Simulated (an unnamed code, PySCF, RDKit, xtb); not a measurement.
**Solving C4H11P, step by step**

Only the formula C4H11P is given. Aim: find the structure of lowest free energy at 298.15 K, then its properties.

Plan: many cheap relaxations first (GFN2-xTB), then density-functional screening, relaxation at r2SCAN-D4/def2-SVP, vibrations and a final energy. The numbers are computed, not measured.

4 further runs of the same task are left out: 4 set aside as unsound or not needed.

## 1. Possible bonding patterns

A program enumerates the bonding patterns with one Lewis structure each (two rings at most, one unusual centre or charged pair), with their diastereomers. O–O, O–halogen and N–halogen bonds and N–N–N chains are not drawn. That gives 19 candidates.

c005 CC[CH-][P@H2+]C; c026 CCC[CH-][P@H3+]; c068 CC(C)CP; c101 C=[P@H](C)CC; c125 CC(C)[CH-][P@H3+]; c172 CC[C-](C)[P@H3+]; c190 C[P@H]C(C)C; c236 C[CH-][P@H2+]CC; c247 CCPCC; c444 C=P(C)(C)C; c674 CCP(C)C; c726 CCC[P@H]C; c740 CCCCP; c821 CC[C@H](C)P; c875 CC=[PH](C)C; c958 [CH2-][P@H2+]C(C)C; c959 CC(C)(C)P; c961 [CH2-][P@H2+]CCC; c988 C[P@H2+][C-](C)C.

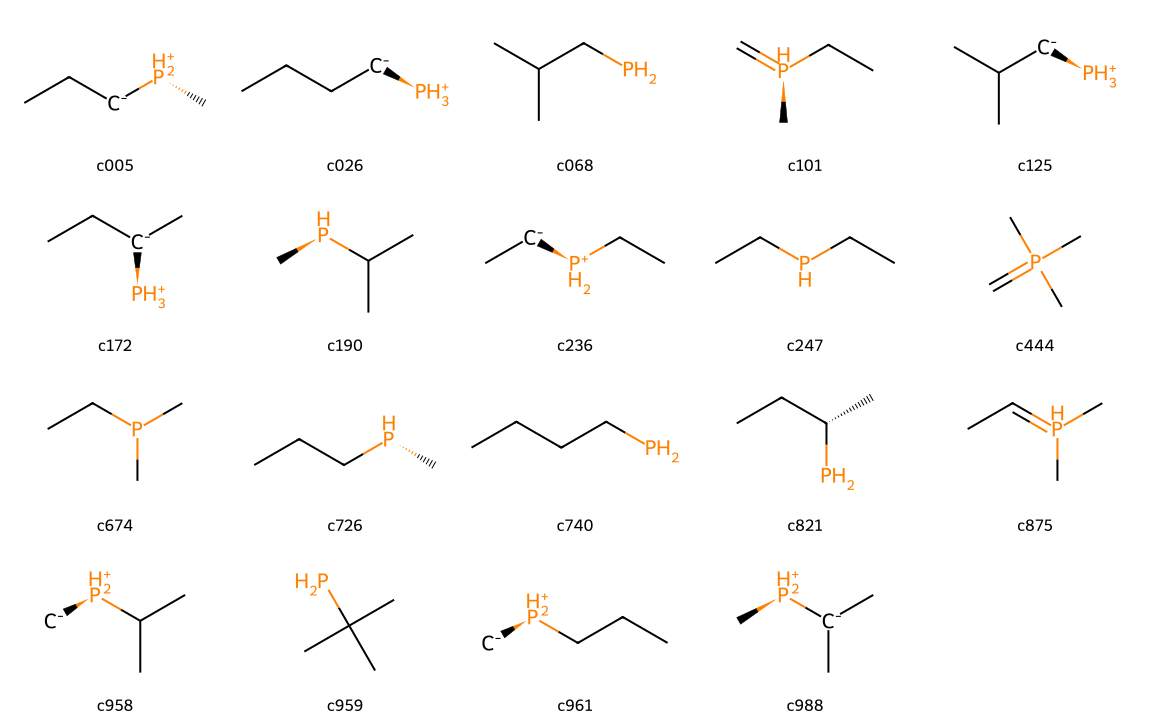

Structural formulas of the candidates.

Candidates are built by distance geometry, with a force field where one applies, in up to four conformers (letters a to d).

## 2. Cheap relaxation of all starts

All 46 starts are relaxed the same way. One of them, c026a (enumerated, embedded by distance geometry and MMFF94), in full:

The input, start.xyz:

```xyz
16
c026a
C      1.094526    -2.303111     0.026004
C      1.020835    -0.995760     0.781015
C     -0.138548    -0.135055     0.268021
C     -0.176805     1.149432     1.018035
P      0.446133     2.604237     0.277401
H      0.115408    -2.913339     0.133517
H      1.195945    -2.146294    -1.066553
H      1.890838    -2.944141     0.380345
H      0.838559    -1.223665     1.830459
H      1.940743    -0.483403     0.680877
H     -0.010371     0.092877    -0.819010
H     -1.092531    -0.643687     0.364537
H     -0.575251     1.204388     2.038652
H      0.397844     3.661246     1.203188
H     -0.310606     2.980712    -0.854133
H      1.772830     2.414058    -0.127007
```

The run is started by

```console
xtb start.xyz --gfn 2 --opt
```

The program printed (excerpt; [...] marks lines left out):

```text
* xtb version 6.7.1
[...]
          :  # basis functions                  37          :
[...]
          :  # electrons                        32          :
[...]
          :  Hamiltonian                  GFN2-xTB          :
[...]
          :  net charge                          0          :
          :  unpaired electrons                  0          :
[...]
   *** convergence criteria satisfied after 11 iterations ***
[...]
   *** GEOMETRY OPTIMIZATION CONVERGED AFTER 24 ITERATIONS ***
[...]
   *** convergence criteria satisfied after 3 iterations ***
[...]
         ::                     SUMMARY                     ::
         :::::::::::::::::::::::::::::::::::::::::::::::::::::
         :: total energy             -16.621108612013 Eh    ::
         :: gradient norm              0.000516326021 Eh/a0 ::
         :: HOMO-LUMO gap              4.190895414794 eV    ::
         ::.................................................::
         :: SCC energy               -16.849664093741 Eh    ::
         :: -> isotropic ES            0.003598948122 Eh    ::
         :: -> anisotropic ES          0.004343932443 Eh    ::
         :: -> anisotropic XC          0.010304659481 Eh    ::
         :: -> dispersion             -0.009403786537 Eh    ::
         :: repulsion energy           0.228555481728 Eh    ::
         :: add. restraining           0.000000000000 Eh    ::
         :: total charge               0.000000000000 e     ::
         :::::::::::::::::::::::::::::::::::::::::::::::::::::
[...]
        16        2.0000           -0.3465827              -9.4310 (HOMO)
        17                         -0.1925701              -5.2401 (LUMO)
[...]
          | TOTAL ENERGY              -16.621108612013 Eh   |
          | GRADIENT NORM               0.000516326021 Eh/α |
          | HOMO-LUMO GAP               4.190895414794 eV   |
           -------------------------------------------------
[...]
```

## 3. What the search left

46 of the 46 relaxations converged. 46 distinct structures remain, the lowest 22 here:

| label | start | SMILES after | spin | energy (kcal/mol) |
| --- | --- | --- | --- | --- |
| c959a | drawn | CC(C)(C)P | singlet | 0.0 |
| c068b | drawn | CC(C)CP | singlet | 0.2 |
| c068a | drawn | CC(C)CP | singlet | 0.3 |
| c821b | drawn | CC[C@H](C)P | singlet | 1.2 |
| c740a | drawn | CCCCP | singlet | 1.3 |
| c740b | drawn | CCCCP | singlet | 1.8 |
| c821c | drawn | CC[C@H](C)P | singlet | 1.9 |
| c674a | drawn | CCP(C)C | singlet | 2.2 |
| c740c | drawn | CCCCP | singlet | 2.3 |
| c726d | drawn | CCC[P@H]C | singlet | 2.4 |
| c821a | drawn | CC[C@H](C)P | singlet | 2.5 |
| c726a | drawn | CCC[P@H]C | singlet | 2.5 |
| c190a | drawn | C[P@H]C(C)C | singlet | 2.6 |
| c726b | drawn | CCC[P@H]C | singlet | 2.7 |
| c726c | drawn | CCC[P@H]C | singlet | 2.7 |
| c190b | drawn | C[P@H]C(C)C | singlet | 3.0 |
| c190c | drawn | C[P@H]C(C)C | singlet | 3.0 |
| c674b | drawn | CCP(C)C | singlet | 3.3 |
| c740d | drawn | CCCCP | singlet | 3.6 |
| c247a | drawn | CCPCC | singlet | 4.2 |
| c247b | drawn | CCPCC | singlet | 4.4 |
| c247d | drawn | CCPCC | singlet | 4.5 |

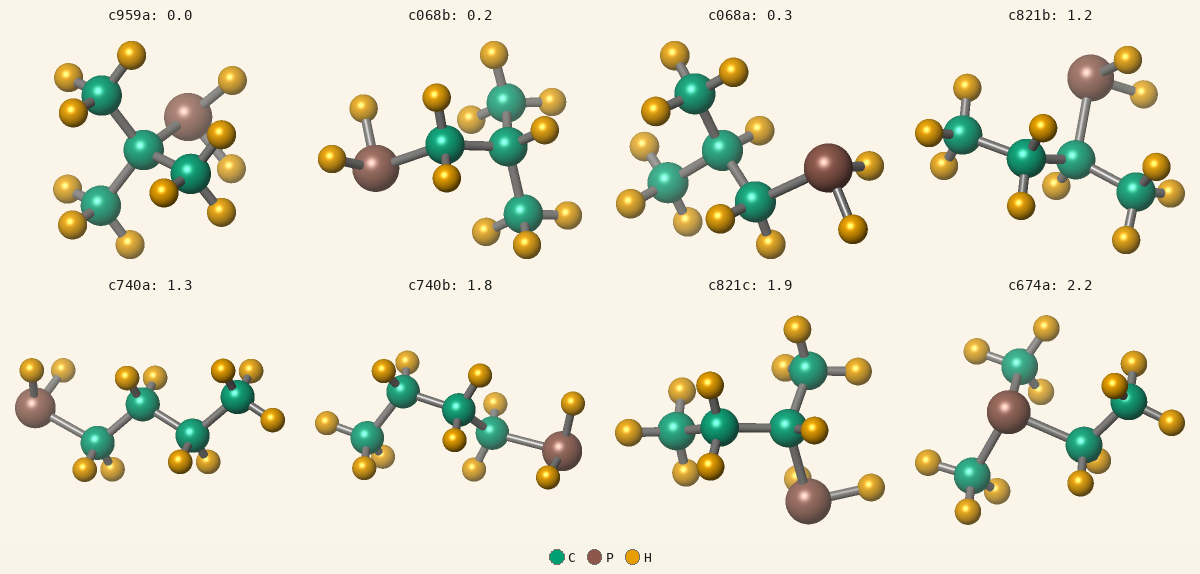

The 8 lowest minima that did not fall apart, with their GFN2-xTB energies in kcal/mol.

## 4. Second filter: single points

A choice of the minima (the low ones first, few conformers of a pattern, up to a cap) and the lowest that fell apart get a single point at r2SCAN-D4/def2-SVP on the tight-binding geometry, and one at HF/STO-3G for comparison. The lowest singlets are also tried as triplets at the same geometry (label ending in t). Within 25 kcal/mol but not screened, among others: c740c, c821a, c726b, c726c, c190c, c740d, c247d, c247c. The first, c959a:

The input, input.yaml:

```yaml
crystal:
  periodic: [false, false, false]
  atoms:
    - {symbol: C, position_ang: [-0.249580, -2.266454, -0.496488]}
    - {symbol: C, position_ang: [0.520506, -1.059885, 0.041065]}
    - {symbol: C, position_ang: [1.356614, -0.431428, -1.071875]}
    - {symbol: C, position_ang: [1.425109, -1.493071, 1.195284]}
    - {symbol: P, position_ang: [-0.739874, 0.167079, 0.731590]}
    - {symbol: H, position_ang: [-0.907341, -1.971089, -1.312921]}
    - {symbol: H, position_ang: [0.440397, -3.023070, -0.867294]}
    - {symbol: H, position_ang: [-0.858869, -2.711810, 0.288431]}
    - {symbol: H, position_ang: [2.070407, -1.158927, -1.457149]}
    - {symbol: H, position_ang: [1.913896, 0.428267, -0.703227]}
    - {symbol: H, position_ang: [0.724821, -0.105138, -1.896878]}
    - {symbol: H, position_ang: [1.975613, -0.641484, 1.593918]}
    - {symbol: H, position_ang: [0.834620, -1.925820, 2.001814]}
    - {symbol: H, position_ang: [2.143525, -2.237871, 0.855238]}
    - {symbol: H, position_ang: [-1.180275, 0.605831, -0.518664]}
    - {symbol: H, position_ang: [0.158494, 1.230731, 0.835671]}
basis:
  gaussian:
    orbitals: def2-SVP
hamiltonian:
  xc: {name: r2SCAN}
  dispersion: d4
scf:
  lower_state_search: "off"
```

The run is started by

```console
dft run input.yaml --threads 2 --pin off --max-ram 4350MiB --events-out events.jsonl --progress --plain --runs-dir runs
```

The program printed (excerpt; [...] marks lines left out):

```text
Warning: RAYON_NUM_THREADS=2 ignored (pool sized by the plan → 2); use --threads N
Functional definition: r2SCAN
  name "r2SCAN"
[...]
1477 factors; their error is unknown
[...]
mean field -13606.78183175 eV, -500.0400093089 hartree, gradient 8.6e-6 eV, S^2 0.000000; 0 other end points of the search recorded, 0 dependent functions left out
reference -13606.78184224 eV, -500.0400096942 hartree; 25, 25 occupied and 104, 104 virtual orbitals, 1477 factors
Total energy: -13606.87865885 eV, -500.0435676391 hartree
Checks for a lower state left out: stability, starts, cluster_reference, orbital_swaps, neighbouring_geometries, increment
```

It took 5.8 s on 2 threads of AMD EPYC (Zen 3), shared host.

Relative energies in kcal/mol, each column from its lowest structure that stays in one piece:

| label | SMILES | spin | GFN2-xTB | HF/STO-3G | r2SCAN-D4/def2-SVP |
| --- | --- | --- | --- | --- | --- |
| c674a | CCP(C)C | singlet | 2.2 | 0.0 | 0.0 |
| c674b | CCP(C)C | singlet | 3.3 | 1.6 | 0.6 |
| c190a | C[P@H]C(C)C | singlet | 2.6 | 7.7 | 4.1 |
| c190b | C[P@H]C(C)C | singlet | 3.0 | 8.3 | 4.6 |
| c726a | CCC[P@H]C | singlet | 2.5 | 6.1 | 4.8 |
| c726d | CCC[P@H]C | singlet | 2.4 | 7.3 | 5.2 |
| c959a | CC(C)(C)P | singlet | 0.0 | 13.8 | 5.5 |
| c247b | CCPCC | singlet | 4.4 | 7.9 | 5.8 |
| c247a | CCPCC | singlet | 4.2 | 7.6 | 5.8 |
| c068a | CC(C)CP | singlet | 0.3 | 12.4 | 7.0 |
| c740a | CCCCP | singlet | 1.3 | 11.1 | 7.2 |
| c068b | CC(C)CP | singlet | 0.2 | 13.6 | 7.3 |
| c821b | CC[C@H](C)P | singlet | 1.2 | 13.4 | 7.4 |
| c740b | CCCCP | singlet | 1.8 | 12.0 | 7.7 |
| c821c | CC[C@H](C)P | singlet | 1.9 | 14.5 | 7.7 |
| c674at | CCP(C)C | triplet | – | – | 126.4 |
| c190at | C[P@H]C(C)C | triplet | – | – | 128.5 |

## 5. Third filter: density-functional geometries

6 candidates are relaxed at r2SCAN-D4/def2-SVP (chosen among the lowest in one piece). The first, c674a:

The input, input.yaml:

```yaml
basis:
  gaussian:
    orbitals: def2-SVP
crystal:
  periodic: [false, false, false]
  atoms:
    - {symbol: C, position_ang: [-0.860498, -1.043872, -0.684057]}
    - {symbol: C, position_ang: [-0.872383, 0.413143, -0.243890]}
    - {symbol: C, position_ang: [-0.342016, 2.473814, 1.560830]}
    - {symbol: C, position_ang: [1.544108, 0.447475, 1.214026]}
    - {symbol: P, position_ang: [-0.277175, 0.621592, 1.513227]}
    - {symbol: H, position_ang: [-1.462752, -1.647897, -0.008789]}
    - {symbol: H, position_ang: [-1.264661, -1.142752, -1.690610]}
    - {symbol: H, position_ang: [0.152839, -1.440314, -0.683723]}
    - {symbol: H, position_ang: [-1.895872, 0.796846, -0.277915]}
    - {symbol: H, position_ang: [-0.259661, 1.022782, -0.914976]}
    - {symbol: H, position_ang: [0.139116, 2.820073, 2.473520]}
    - {symbol: H, position_ang: [-1.381533, 2.794586, 1.577461]}
    - {symbol: H, position_ang: [0.159654, 2.911796, 0.698815]}
    - {symbol: H, position_ang: [1.868597, 1.057467, 0.371658]}
    - {symbol: H, position_ang: [2.075246, 0.757418, 2.112140]}
    - {symbol: H, position_ang: [1.782532, -0.596496, 1.022448]}
scf:
  lower_state_search: off
relax:
  f_tol: 0.003
hamiltonian:
  xc: {name: r2SCAN}
  dispersion: d4
```

The run is started by

```console
dft run input.yaml --threads 2 --pin off --max-ram 4350MiB --events-out events.jsonl --progress --plain --runs-dir runs
```

The program printed (excerpt; [...] marks lines left out):

```text
Warning: RAYON_NUM_THREADS=2 ignored (pool sized by the plan → 2); use --threads N
[...]
Functional definition: r2SCAN
  name "r2SCAN"
[...]
1477 factors; their error is unknown
[...]
mean field -13607.02626211 eV, -500.0489919590 hartree, gradient 4.4e-6 eV, S^2 0.000000; 0 other end points of the search recorded, 0 dependent functions left out
[...]
reference -13607.02627305 eV, -500.0489923610 hartree; 25, 25 occupied and 104, 104 virtual orbitals, 1477 factors
[...]
Atom 12 at     0.166512     2.967048     0.701385 Å, force     0.000416     0.000027    -0.000464 eV/Å
Atom 13 at     1.913952     1.030365     0.373786 Å, force    -0.000075     0.000262    -0.000493 eV/Å
Atom 14 at     2.091735     0.733560     2.132912 Å, force    -0.000189     0.000310    -0.000030 eV/Å
Atom 15 at     1.777148    -0.628833     1.042257 Å, force     0.000007     0.000217     0.000193 eV/Å
Dipole moment:     0.105830     0.131269    -0.198464 e Å
Checks for a lower state left out: stability, starts, cluster_reference, orbital_swaps, neighbouring_geometries, increment
```

It took 49 s on 2 threads of AMD EPYC (Zen 3), shared host.

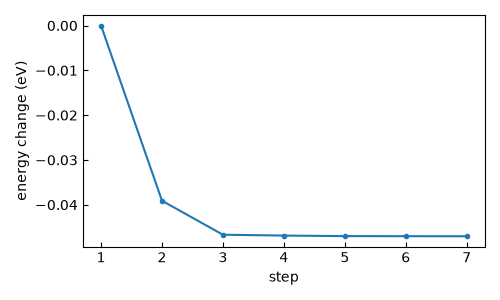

Energy along the run, all evaluated steps.

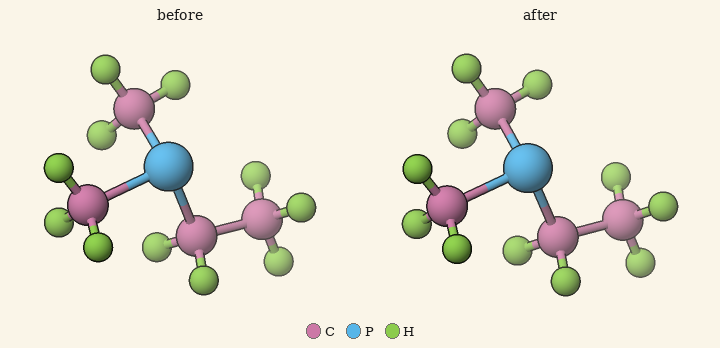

Before and after, at one scale.

After the run. Bond lengths: C1–C2 1.526 Å, C2–P5 1.867 Å, C3–P5 1.855 Å, C4–P5 1.856 Å, C1–H6 1.102 Å, C1–H7 1.102 Å, C1–H8 1.102 Å, C2–H9 1.105 Å, C2–H10 1.107 Å, C3–H11 1.101 Å, C3–H12 1.101 Å, C3–H13 1.104 Å, C4–H14 1.104 Å, C4–H15 1.102 Å, C4–H16 1.101 Å. Some angles: C1–C2–P5 113.3°, C2–P5–C3 98.5°, C2–P5–C4 99.6°, C3–P5–C4 98.9°, C1–C2–H9 110.0°, C1–C2–H10 110.9°, P5–C2–H9 106.3°, P5–C2–H10 109.5°, C2–C1–H6 111.2°, C2–C1–H7 111.2°.

## 6. The relaxed candidates

| label | spin | r2SCAN-D4/def2-SVP (kcal/mol) | r2SCAN-D4/def2-SVP, relaxed (kcal/mol) | time |
| --- | --- | --- | --- | --- |
| c674a | singlet | 0.0 | 0.0 | 49 s |
| c674b | singlet | 0.6 | 0.6 | 40 s |
| c190a | singlet | 4.1 | 3.9 | 56 s |
| c190b | singlet | 4.6 | 4.2 | 87 s |
| c726a | singlet | 4.8 | 4.6 | 53 s |
| c726d | singlet | 5.2 | 4.8 | 56 s |

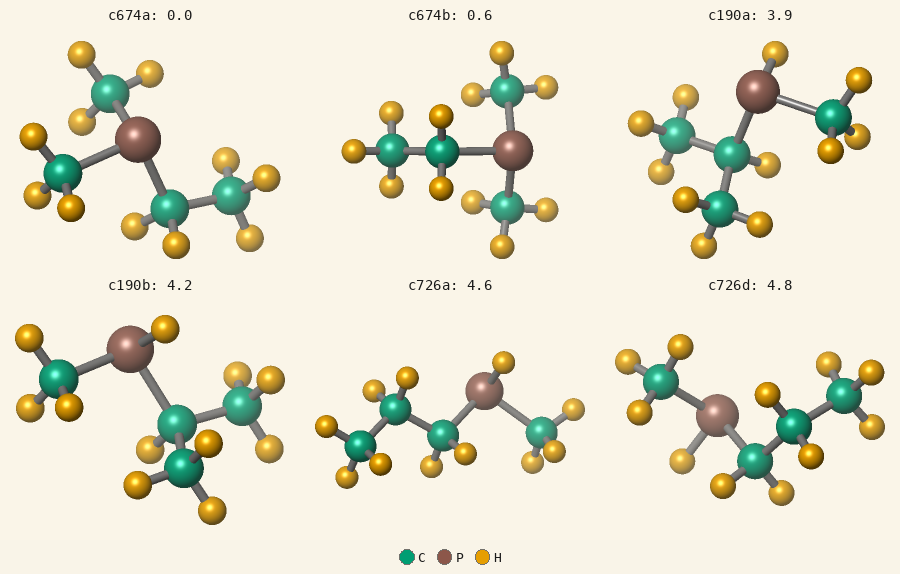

The relaxed structures, with energies at r2SCAN-D4/def2-SVP in kcal/mol.

(Continued in part 2 of 3.)
